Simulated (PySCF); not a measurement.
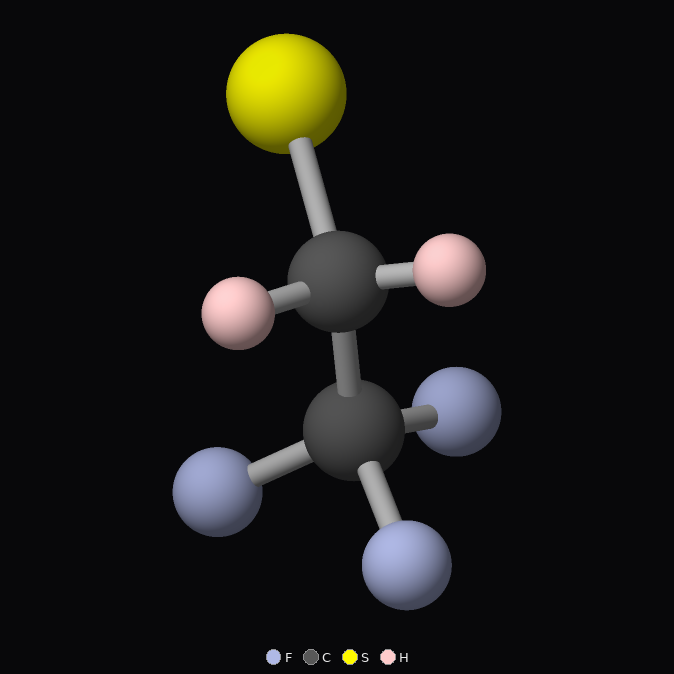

Charge −1, singlet. Geometry: a frame of a GFN2-xTB molecular-dynamics simulation, not a minimum. Level of theory: PBE0/def2-SVPD, gas phase (PySCF 2.14.0).

Predict the main results.

The species is C2H2F3S(-) (`FC(F)(F)C[S-]`).
- HOMO energy (Kohn–Sham orbital): −0.45 eV
- mean static polarisability: 66.6 bohr³

Cost: the TDDFT PBE0/def2-SVPD run behind this (8 atoms in its input) took 11 s (wall time) on one thread of Intel Xeon Platinum 8175M, with a peak memory of 0.64 GiB. The host was shared with other jobs, which can slow a run.
